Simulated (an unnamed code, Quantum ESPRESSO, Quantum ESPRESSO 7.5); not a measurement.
## graphene, 3×3 cell, one C replaced by Si: simulated STM images

Wanted: constant-height and constant-current maps of graphene, 3×3 cell, one C replaced by Si.

Main program and level: Quantum ESPRESSO 7.5; plane-wave DFT, LDA, GBRV ultrasoft pseudopotentials (geometry and cross-check by the unnamed code with PAW datasets; geometry under PBE).

**1. Set-up**

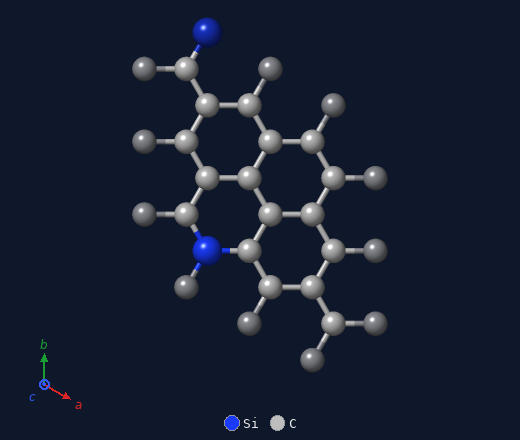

The starting structure, seen from above (silicon blue, carbon light grey). Some periodic images of atoms are drawn too.

The cell holds 18 atoms: 1 Si and 17 C. Cell: a = 7.401 Å, b = 7.401 Å, c = 15.000 Å, α = 90.0°, β = 90.0°, γ = 120.0°. It derives from C. Vacuum lies along c.

**2. Relaxation with the unnamed code**

The geometry comes first, from a plane-wave PAW code, so that the later runs on this slab share one structure.

File input.yaml:

```yaml
crystal:
  lattice:
    - [7.401, 0.0, 0.0]
    - [-3.7005, 6.4094540134, 0.0]
    - [0.0, 0.0, 15.0]
  atoms:
    - { symbol: Si, position: [0.2222222222, 0.1111111111, 0.5] }
    - { symbol: C, position: [0.2222222222, 0.4444444444, 0.5] }
    - { symbol: C, position: [0.2222222222, 0.7777777778, 0.5] }
    - { symbol: C, position: [0.5555555556, 0.1111111111, 0.5] }
    - { symbol: C, position: [0.5555555556, 0.4444444444, 0.5] }
    - { symbol: C, position: [0.5555555556, 0.7777777778, 0.5] }
    - { symbol: C, position: [0.8888888889, 0.1111111111, 0.5] }
    - { symbol: C, position: [0.8888888889, 0.4444444444, 0.5] }
    - { symbol: C, position: [0.8888888889, 0.7777777778, 0.5] }
    - { symbol: C, position: [0.1111111111, 0.2222222222, 0.5] }
    - { symbol: C, position: [0.1111111111, 0.5555555556, 0.5] }
    - { symbol: C, position: [0.1111111111, 0.8888888889, 0.5] }
    - { symbol: C, position: [0.4444444444, 0.2222222222, 0.5] }
    - { symbol: C, position: [0.4444444444, 0.5555555556, 0.5] }
    - { symbol: C, position: [0.4444444444, 0.8888888889, 0.5] }
    - { symbol: C, position: [0.7777777778, 0.2222222222, 0.5] }
    - { symbol: C, position: [0.7777777778, 0.5555555556, 0.5] }
    - { symbol: C, position: [0.7777777778, 0.8888888889, 0.5] }
kpoints:
  mp_grid: { grid: [4, 4, 1] }
hamiltonian:
  xc: pbe
scf:
  occupations: { method: fermi_dirac, width: 0.05 }
  convergence: { dr2_threshold: 1.0e-08 }
relax:
  f_tol: 0.02
output:
  write_potential: true
  write_density: true
  volumetric_format: npy
```

Started as:

```
$ dft run input.yaml --threads 2 --pin off --max-ram 4096MiB --backend cpu --events-out ev --progress --plain --runs-dir out
```

Numbers of over 12 decimals in the logs are rounded to 6 here.

The log of the run:

```text
Engine: dft, aarch64-unknown-linux-gnu
Pseudopotentials: kind: paw
Pseudopotential: Si, paw, valence charge 4, recommended cutoff 420 eV (normal), Si.paw
Pseudopotential: C, paw, valence charge 4, recommended cutoff 420 eV (normal), C.paw
Functional definition: PBE
  parameter kappa = 0.804
  parameter beta = 0.066725
  exchange = pbe_x(kappa = kappa, mu = beta*pi^2/3)
  correlation = pbe_c(beta = beta)
Crystal: 18 atoms, lattice volume = 711.546 Å³
Basis set: ecut = 420 eV, 13875 PW (Γ), exchange–correlation on 100×100×216 points (8 copies of the dense FFT grid, shifted against one another)
Bands: 54, of which v1, the nominal top of the filled ones, is band 36 counted from 1 (35 counted from 0)
Symmetry: 12 space group operations
Space group: P-6m2 (ITA 187), of the structure as read, at distance tolerance 8.9e-5 Å
k-points: 4 of 16 (time reversal used)
Non-local potential: Si, projectors of the file, l = 0: 2, l = 1: 2, l = 2: 2
Non-local potential: C, projectors of the file, l = 0: 2, l = 1: 2, l = 2: 1
PAW form: soft (Blöchl's): semilocal exchange-correlation on the pseudo side does not see the compensation charge
PAW one-centre angular grid: Si, 110 points (default); XC on 64 Gauss nodes
PAW one-centre angular grid: C, 110 points (default); XC on 64 Gauss nodes
Initial density: superposition of atomic densities (neutral atoms: chi_scale 0, normalization atom), corrected by the library's trained network
Initial wavefunctions: pseudopotential atomic-orbital guess
Functional: x = pbe(κ = 0.804, μ = 0.219515), c = pbe(β = 0.066725)
SCF iter   1: F=—  HF=-4890.334825 eV  |F-HF|=—  |Δ(HF+E_count)|=         —  Δρ=4.28e-3  dr2=1.54e-1  ethr=1.77e-3  ⟨swp⟩=16.5  Hψ=1695  notcnv=0  defer=25
preconditioner: auto → Resta (q_TF=auto, 1.862 Å⁻¹)  ε∞=1.7  [insulator: Δε(μ)=0.213 eV  Ē_g=13.706 eV  σ=0.050 eV  W_gap=0.78  n_scr=68 (ndim 8)  ℏωp=11.8 eV  f_vac=0.726  D(μ)=0.66/eV (n_scr^D=0)  ε∞_Penn≈1.7  vacuum switching on, ρ_ref=1.4e-2 e/Å³]
SCF iter   2: F=—  HF=-4890.310269 eV  |F-HF|=—  |Δ(HF+E_count)|=   2.46e-2  Δρ=1.75e-3  dr2=1.91e-2  ethr=2.14e-4  ⟨swp⟩=2.2  Hψ=402  notcnv=0  defer=45
preconditioner: auto → LDOS  [insulator: Δε(μ)=0.122 eV  Ē_g=13.672 eV  σ=0.050 eV  W_gap=0.53  n_scr=68 (ndim 8)  ℏωp=11.8 eV  f_vac=0.730  D(μ)=1.20/eV (n_scr^D=2)  ε∞_Penn≈1.7  β→1.0]
SCF iter   3: F=—  HF=-4890.313144 eV  |F-HF|=—  |Δ(HF+E_count)|=   2.88e-3  Δρ=5.68e-4  dr2=2.88e-3  ethr=2.66e-5  ⟨swp⟩=2.8  Hψ=342  notcnv=0  defer=45
SCF iter   4: F=—  HF=-4890.314618 eV  |F-HF|=—  |Δ(HF+E_count)|=   1.47e-3  Δρ=2.70e-4  dr2=6.34e-4  ethr=3.99e-6  ⟨swp⟩=2.5  Hψ=320  notcnv=0  defer=45
SCF iter   5: F=—  HF=-4890.314868 eV  |F-HF|=—  |Δ(HF+E_count)|=   2.50e-4  Δρ=5.50e-5  dr2=2.37e-5  ethr=8.80e-7  ⟨swp⟩=2.2  Hψ=315  notcnv=0  defer=45
SCF iter   6: F=—  HF=-4890.315055 eV  |F-HF|=—  |Δ(HF+E_count)|=   1.87e-4  Δρ=2.06e-5  dr2=2.33e-6  ethr=3.29e-8  ⟨swp⟩=2.8  Hψ=364  notcnv=0  defer=45
SCF iter   7: F=—  HF=-4890.315066 eV  |F-HF|=—  |Δ(HF+E_count)|=   1.10e-5  Δρ=4.58e-6  dr2=1.02e-7  ethr=3.23e-9  ⟨swp⟩=2.5  Hψ=327  notcnv=0  defer=45
SCF iter   8: F=-4890.315067 eV  HF=-4890.315067 eV  |F-HF|=1.50e-7  |Δ(HF+E_count)|=   9.48e-7  Δρ=1.33e-6  dr2=7.82e-9  ethr=1.39e-11  ⟨swp⟩=9.8  Hψ=1366  notcnv=0
SCF 1 converged in 8 iterations: F = -4890.315067 eV  dr2 = 7.82e-9
  greatest PAW one-centre occupation: 0.873 electrons in one spin orbital (limit 2), on the Si atom at site 0 (counted from 0), in its partial waves of l = 0
relax step   1: F+E_penalty+E_count = -4890.31506724 eV  Δ(F+E_penalty+E_count) = +0.000e0 eV  max|allowed force component| = 2.169e1 eV/Å  Δτ_max = 0.0000 Å  (8 SCF iters, accepted)
Initial density: handed on by an earlier stage of this run
Initial wavefunctions: those handed on with the density
iter 1 solved again at ethr=1.91e-3 eV; its pass at ethr=3.10e-3 eV (dr2=1.38e0 eV) is discarded
SCF iter   1: F=—  HF=-4895.776423 eV  |F-HF|=—  |Δ(HF+E_count)|=         —  Δρ=1.21e-2  dr2=1.38e0  ethr=1.91e-3  ⟨swp⟩=1.0  Hψ=835  notcnv=0  defer=41
preconditioner: auto → LDOS  [insulator: Δε(μ)=0.850 eV  Ē_g=13.794 eV  σ=0.050 eV  W_gap=0.52  n_scr=68 (ndim 8)  ℏωp=11.8 eV  f_vac=0.733  D(μ)=1.34/eV (n_scr^D=2)  ε∞_Penn≈1.7  β→1.0]
SCF iter   2: F=—  HF=-4895.790672 eV  |F-HF|=—  |Δ(HF+E_count)|=   1.42e-2  Δρ=1.02e-2  dr2=1.46e0  ethr=1.91e-3  ⟨swp⟩=4.2  Hψ=445  notcnv=0  defer=41
preconditioner: auto → Resta (q_TF=auto, 1.862 Å⁻¹)  ε∞=1.7  [insulator: Δε(μ)=0.334 eV  Ē_g=13.740 eV  σ=0.050 eV  W_gap=0.93  n_scr=68 (ndim 8)  ℏωp=11.8 eV  f_vac=0.732  D(μ)=0.23/eV (n_scr^D=0)  ε∞_Penn≈1.7  vacuum switching on, ρ_ref=1.4e-2 e/Å³  β→0.5]
SCF iter   3: F=—  HF=-4895.340178 eV  |F-HF|=—  |Δ(HF+E_count)|=   4.50e-1  Δρ=1.65e-3  dr2=9.68e-3  ethr=1.91e-3  ⟨swp⟩=3.0  Hψ=391  notcnv=0  defer=41
SCF iter   4: F=—  HF=-4895.340453 eV  |F-HF|=—  |Δ(HF+E_count)|=   2.75e-4  Δρ=7.84e-4  dr2=2.44e-3  ethr=1.34e-5  ⟨swp⟩=2.0  Hψ=350  notcnv=0  defer=41
SCF iter   5: F=—  HF=-4895.340584 eV  |F-HF|=—  |Δ(HF+E_count)|=   1.31e-4  Δρ=1.21e-4  dr2=5.46e-5  ethr=3.39e-6  ⟨swp⟩=2.0  Hψ=319  notcnv=0  defer=41
SCF iter   6: F=—  HF=-4895.340670 eV  |F-HF|=—  |Δ(HF+E_count)|=   8.54e-5  Δρ=4.36e-5  dr2=8.67e-6  ethr=7.58e-8  ⟨swp⟩=2.0  Hψ=314  notcnv=0  defer=41
SCF iter   7: F=—  HF=-4895.340683 eV  |F-HF|=—  |Δ(HF+E_count)|=   1.30e-5  Δρ=1.09e-5  dr2=4.47e-7  ethr=1.20e-8  ⟨swp⟩=2.0  Hψ=335  notcnv=0  defer=41
SCF iter   8: F=—  HF=-4895.340683 eV  |F-HF|=—  |Δ(HF+E_count)|=   4.39e-7  Δρ=2.60e-6  dr2=2.85e-8  ethr=6.21e-10  ⟨swp⟩=2.2  Hψ=325  notcnv=0  defer=41
SCF iter   9: F=—  HF=-4895.340683 eV  |F-HF|=—  |Δ(HF+E_count)|=   1.12e-7  Δρ=1.03e-6  dr2=1.42e-8  ethr=1.39e-11  ⟨swp⟩=9.0  Hψ=1337  notcnv=0
SCF iter  10: F=-4895.340683 eV  HF=-4895.340683 eV  |F-HF|=1.56e-9  |Δ(HF+E_count)|=  9.75e-10  Δρ=3.22e-7  dr2=7.36e-10  ethr=1.39e-11  ⟨swp⟩=9.0  Hψ=1221  notcnv=0
SCF 2 converged in 10 iterations: F = -4895.340683 eV  dr2 = 7.36e-10
  greatest PAW one-centre occupation: 0.791 electrons in one spin orbital (limit 2), on the Si atom at site 0 (counted from 0), in its partial waves of l = 0
relax step   2: F+E_penalty+E_count = -4895.34068308 eV  Δ(F+E_penalty+E_count) = -5.026e0 eV  max|allowed force component| = 8.446e0 eV/Å  Δτ_max = 0.1136 Å  (10 SCF iters, accepted)
iter 1 solved again at ethr=8.46e-4 eV; its pass at ethr=3.10e-3 eV (dr2=6.09e-1 eV) is discarded
SCF iter   1: F=—  HF=-4896.696238 eV  |F-HF|=—  |Δ(HF+E_count)|=         —  Δρ=8.30e-3  dr2=6.11e-1  ethr=8.46e-4  ⟨swp⟩=1.0  Hψ=811  notcnv=0  defer=41
preconditioner: auto → LDOS  [insulator: Δε(μ)=0.900 eV  Ē_g=13.796 eV  σ=0.050 eV  W_gap=0.51  n_scr=68 (ndim 8)  ℏωp=11.8 eV  f_vac=0.732  D(μ)=1.28/eV (n_scr^D=2)  ε∞_Penn≈1.7  β→1.0]
SCF iter   2: F=—  HF=-4896.735800 eV  |F-HF|=—  |Δ(HF+E_count)|=   3.96e-2  Δρ=7.46e-3  dr2=7.63e-1  ethr=8.46e-4  ⟨swp⟩=3.8  Hψ=430  notcnv=0  defer=41
SCF iter   3: F=—  HF=-4896.491455 eV  |F-HF|=—  |Δ(HF+E_count)|=   2.44e-1  Δρ=9.08e-4  dr2=4.83e-3  ethr=8.46e-4  ⟨swp⟩=3.0  Hψ=415  notcnv=0  defer=41
SCF iter   4: F=—  HF=-4896.491207 eV  |F-HF|=—  |Δ(HF+E_count)|=   2.48e-4  Δρ=3.04e-4  dr2=4.78e-4  ethr=6.70e-6  ⟨swp⟩=2.0  Hψ=346  notcnv=0  defer=41
SCF iter   5: F=—  HF=-4896.491137 eV  |F-HF|=—  |Δ(HF+E_count)|=   7.01e-5  Δρ=7.00e-5  dr2=1.63e-5  ethr=6.64e-7  ⟨swp⟩=2.0  Hψ=321  notcnv=0  defer=41
SCF iter   6: F=—  HF=-4896.491166 eV  |F-HF|=—  |Δ(HF+E_count)|=   2.86e-5  Δρ=1.98e-5  dr2=2.29e-6  ethr=2.27e-8  ⟨swp⟩=2.0  Hψ=314  notcnv=0  defer=41
SCF iter   7: F=—  HF=-4896.491181 eV  |F-HF|=—  |Δ(HF+E_count)|=   1.56e-5  Δρ=7.22e-6  dr2=5.14e-7  ethr=3.18e-9  ⟨swp⟩=2.0  Hψ=358  notcnv=0  defer=41
SCF iter   8: F=—  HF=-4896.491181 eV  |F-HF|=—  |Δ(HF+E_count)|=   1.96e-7  Δρ=1.81e-6  dr2=2.17e-8  ethr=7.14e-10  ⟨swp⟩=2.0  Hψ=283  notcnv=0  defer=41
SCF iter   9: F=-4896.491182 eV  HF=-4896.491182 eV  |F-HF|=5.10e-8  |Δ(HF+E_count)|=   2.31e-7  Δρ=4.66e-7  dr2=1.17e-9  ethr=1.39e-11  ⟨swp⟩=9.0  Hψ=1303  notcnv=0
SCF 3 converged in 9 iterations: F = -4896.491182 eV  dr2 = 1.17e-9
  greatest PAW one-centre occupation: 0.738 electrons in one spin orbital (limit 2), on the Si atom at site 0 (counted from 0), in its partial waves of l = 0
relax step   3: F+E_penalty+E_count = -4896.49118178 eV  Δ(F+E_penalty+E_count) = -1.150e0 eV  max|allowed force component| = 3.575e-1 eV/Å  Δτ_max = 0.0957 Å  (9 SCF iters, accepted)
[...]
relax step   4: F+E_penalty+E_count = -4896.49569841 eV  Δ(F+E_penalty+E_count) = -4.517e-3 eV  max|allowed force component| = 1.536e-1 eV/Å  Δτ_max = 0.0072 Å  (7 SCF iters, accepted)
SCF iter   1: F=—  HF=-4896.497057 eV  |F-HF|=—  |Δ(HF+E_count)|=         —  Δρ=3.35e-4  dr2=8.41e-4  ethr=1.17e-5  ⟨swp⟩=2.5  Hψ=434  notcnv=0  defer=41
preconditioner: auto → LDOS  [insulator: Δε(μ)=0.820 eV  Ē_g=13.769 eV  σ=0.050 eV  W_gap=0.57  n_scr=68 (ndim 8)  ℏωp=11.8 eV  f_vac=0.732  D(μ)=1.51/eV (n_scr^D=2)  ε∞_Penn≈1.7  β→1.0]
SCF iter   2: F=—  HF=-4896.497008 eV  |F-HF|=—  |Δ(HF+E_count)|=   4.90e-5  Δρ=2.74e-4  dr2=9.01e-4  ethr=1.17e-6  ⟨swp⟩=3.0  Hψ=423  notcnv=0  defer=41
SCF iter   3: F=—  HF=-4896.496841 eV  |F-HF|=—  |Δ(HF+E_count)|=   1.67e-4  Δρ=1.08e-4  dr2=1.19e-4  ethr=1.17e-6  ⟨swp⟩=2.0  Hψ=328  notcnv=0  defer=41
SCF iter   4: F=—  HF=-4896.496815 eV  |F-HF|=—  |Δ(HF+E_count)|=   2.61e-5  Δρ=1.12e-5  dr2=1.35e-6  ethr=1.66e-7  ⟨swp⟩=2.0  Hψ=296  notcnv=0  defer=41
SCF iter   5: F=—  HF=-4896.496869 eV  |F-HF|=—  |Δ(HF+E_count)|=   5.36e-5  Δρ=3.89e-6  dr2=9.56e-8  ethr=1.88e-9  ⟨swp⟩=2.0  Hψ=311  notcnv=0  defer=41
SCF iter   6: F=-4896.496869 eV  HF=-4896.496869 eV  |F-HF|=1.41e-7  |Δ(HF+E_count)|=   2.23e-7  Δρ=8.42e-7  dr2=4.87e-9  ethr=1.39e-11  ⟨swp⟩=9.8  Hψ=1346  notcnv=0
SCF 5 converged in 6 iterations: F = -4896.496869 eV  dr2 = 4.87e-9
  greatest PAW one-centre occupation: 0.737 electrons in one spin orbital (limit 2), on the Si atom at site 0 (counted from 0), in its partial waves of l = 0
relax step   5: F+E_penalty+E_count = -4896.49686911 eV  Δ(F+E_penalty+E_count) = -1.171e-3 eV  max|allowed force component| = 3.899e-3 eV/Å  Δτ_max = 0.0022 Å  (6 SCF iters, accepted)
NSCF: frozen V_eff on 4 k-points
the band table was solved once a step of the walk had ended and its energy, with any forces and stress, was formed, with the checks that follow a solve (1954 applications of the Hamiltonian). They found nothing against the state; the energy, forces and stress were not computed again (output.eigenvalues in the input reference)
WARN: The input density's exchange-correlation potential varies sharply where the density is thin. Do not read a vacuum level from v_tot or v_xc, or from such a field of the output density. On a cell that repeats whose density bears no net charge and no dipole along the vacuum's axis use v_es (v_loc + v_h of the components); under efield.dipole_correction with no amplitude use v_es + v_field, which holds any external [...]
SCF converged after 6 iterations
Free energy (F): -4896.496869 eV
Harris-Foulkes:  -4896.496869 eV  (|F-HF|=1.41e-7)
Internal energy: -4896.485848 eV  (E = F + TS)
E sigma→0 (E₀):  -4896.491359 eV
Entropy (-TS):   -0.011021 eV (-0.612 meV/atom)
Fermi energy:    -1.530248 eV
--- Per-component energies (eV) ---
  E_band       = -755.015489
  E_kinetic    = 1626.045574
  E_local      = -21270.601816  (includes V_loc(G=0)·N_el)
  E_nonlocal   = 502.556949
  E_hartree    = 9790.289557
  E_xc         = -882.226605
  E_vxc        = -1071.049191  (∫ρ·V_xc dr)
  E_paw        = -2205.620295  (= ΣΔE_a)
  E_vpaw       = -122.546576  (= ΣTr[D̂ρ^β])
  E_aug_tail   = 0.000145  (compensation charges beyond the density's cutoff)
  E_ewald      = 7543.070643
  E_smearing   = -0.011021  (= −TS)
  E_closure    = -0.000000  (closes the sum)
  Σ components = -4896.496869   (vs F -4896.496869, Δ=0.00e0)
--- Forces (eV/Å), atoms counted from 1 ---
  atom   1  Si     0.00000000    -0.00000000     0.00000000
  atom   2  C     -0.00035141     0.00125086     0.00000000
  atom   3  C      0.00090757    -0.00092976     0.00000000
  atom   4  C      0.00125898    -0.00032110     0.00000000
  atom   5  C      0.00035141     0.00125086     0.00000000
  atom   6  C     -0.00000000    -0.00000000     0.00000000
  atom   7  C     -0.00125898    -0.00032110     0.00000000
  atom   8  C      0.00000000    -0.00000000     0.00000000
  atom   9  C     -0.00090757    -0.00092976     0.00000000
  atom  10  C      0.00076541    -0.00044191    -0.00000000
  atom  11  C      0.00337668     0.00194953    -0.00000000
  atom  12  C     -0.00000000     0.00088382    -0.00000000
  atom  13  C     -0.00076541    -0.00044191    -0.00000000
  atom  14  C     -0.00000000     0.00249767    -0.00000000
  atom  15  C      0.00216304    -0.00124883    -0.00000000
  atom  16  C     -0.00000000    -0.00389905    -0.00000000
  atom  17  C     -0.00337668     0.00194953    -0.00000000
  atom  18  C     -0.00216304    -0.00124883    -0.00000000
  max |Σ_I F_I| component: 3.30e-17 eV/Å
--- Band table (eV) ---
  k-point 0: bands = [... 32 lower, -3.5466, -3.5466, -1.6232, -1.5438, -1.5438, -0.7254, 1.4333, 2.4172, ... 14 higher]
  k-point 1: bands = [... 32 lower, -4.1632, -3.7608, -2.9960, -2.4101, -0.2306, 0.0817, 1.3489, 1.6477, ... 14 higher]
  k-point 2: bands = [... 32 lower, -4.2409, -4.1123, -4.0026, -2.9938, 0.1970, 0.9175, 0.9338, 1.1466, ... 14 higher]
  k-point 3: bands = [... 32 lower, -4.1468, -4.1195, -3.7206, -2.7668, -0.0462, 0.4924, 0.6051, 1.4682, ... 14 higher]
--- Relaxed structure (5 steps of the walk, 5 accepted, 0 SCFs on fresh bases) ---
  F+E_penalty+E_count = -4896.49686911 eV   max|allowed force component| = 3.899e-3 eV/Å
  atoms:
    - { symbol: Si, position: [0.222222, 0.111111, 0.500000] }
    - { symbol: C, position: [0.222098, 0.451828, 0.500000] }
    - { symbol: C, position: [0.222098, 0.770270, 0.500000] }
    - { symbol: C, position: [0.563063, 0.111235, 0.500000] }
    - { symbol: C, position: [0.563063, 0.451828, 0.500000] }
    - { symbol: C, position: [0.555556, 0.777778, 0.500000] }
    - { symbol: C, position: [0.881505, 0.111235, 0.500000] }
    - { symbol: C, position: [0.888889, 0.444444, 0.500000] }
    - { symbol: C, position: [0.881505, 0.770270, 0.500000] }
    - { symbol: C, position: [0.094679, 0.238655, 0.500000] }
    - { symbol: C, position: [0.110637, 0.555318, 0.500000] }
    - { symbol: C, position: [0.094679, 0.856024, 0.500000] }
    - { symbol: C, position: [0.477309, 0.238655, 0.500000] }
    - { symbol: C, position: [0.445094, 0.556856, 0.500000] }
    - { symbol: C, position: [0.445094, 0.888239, 0.500000] }
    - { symbol: C, position: [0.778015, 0.222697, 0.500000] }
    - { symbol: C, position: [0.778015, 0.555318, 0.500000] }
    - { symbol: C, position: [0.776478, 0.888239, 0.500000] }
```

The job ended after 25 s (2 threads of Arm Neoverse V2, shared host; peak memory 0.8 GiB; 48 s of CPU time).

Relaxation path:

```csv
step,energy less that of the first step (eV),largest force component (eV/Å)
1,0.0000,21.6904
2,-5.0256,8.4456
3,-6.1761,0.3575
4,-6.1806,0.1536
5,-6.1818,0.0039
```

Forces are held to the 12 operations that the run works with; a distortion that breaks them can't arise in this run.

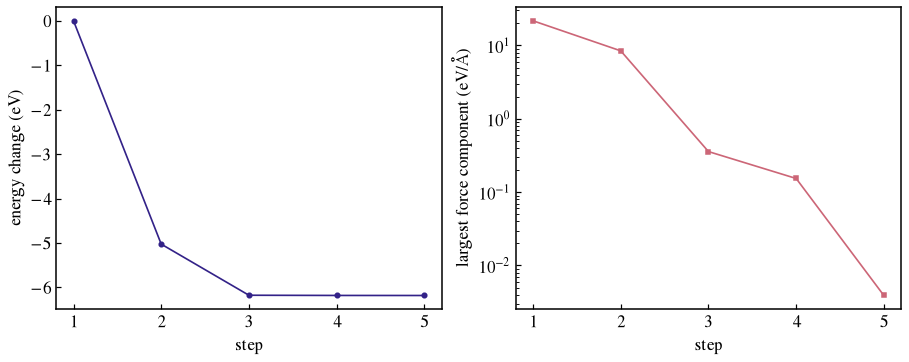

Energy and largest force along the relaxation.

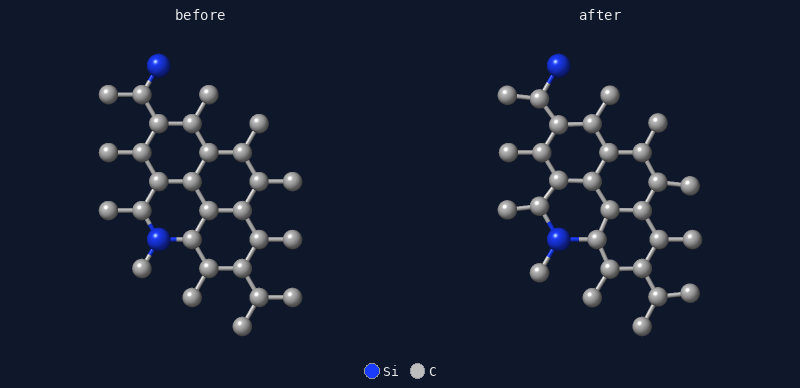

The structure before and after the relaxation, drawn at the same scale.

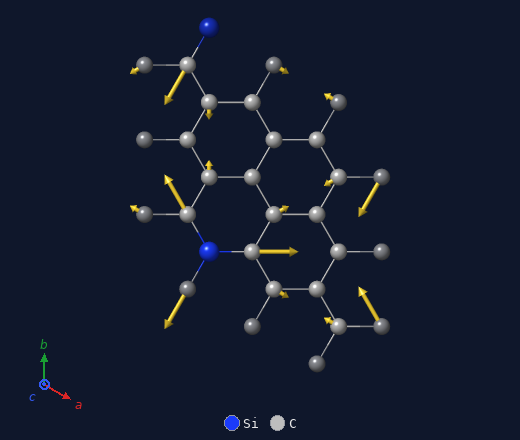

Displacements in the relaxation, exaggerated; the longest in the cell stands for 0.21 Å. Some periodic images of atoms are drawn too.

The atoms that moved most (Å):

```
atom      dx      dy     dz  length
 C13   0.182   0.105  0.000   0.211
 C10  -0.182   0.105  0.000   0.211
 C12   0.000  -0.211  0.000   0.211
  C4   0.055   0.001  0.000   0.055
  C5   0.028   0.047  0.000   0.055
  C7  -0.055   0.001  0.000   0.055
  C2  -0.028   0.047  0.000   0.055
  C9  -0.027  -0.048  0.000   0.055
```

The relaxation lowers the energy by 343 meV an atom.

This step gave:

- free energy: -4896.4969 eV
- energy at zero smearing: -4896.4914 eV
- smearing term TS: 0.01102 eV
- Fermi energy: -1.530 eV
- symmetry operations: 12

(Part 1 of 4 ends here.)

[Logs are printed without paths, hosts, clocks, repeated set-up lines and the standing remarks that a program may print on its own settings, such as how far it seeks lower states.]

[Hosts, paths, dates, database ids (printed as entryN), source tags and the programs' standing remarks are cut or masked in the printed files.]

[Maps of the electrostatic potential energy from the unnamed code leave out the sawtooth potential of an applied field or a dipole correction, so their vacuum need not be flat; planar profiles and work functions include it.]
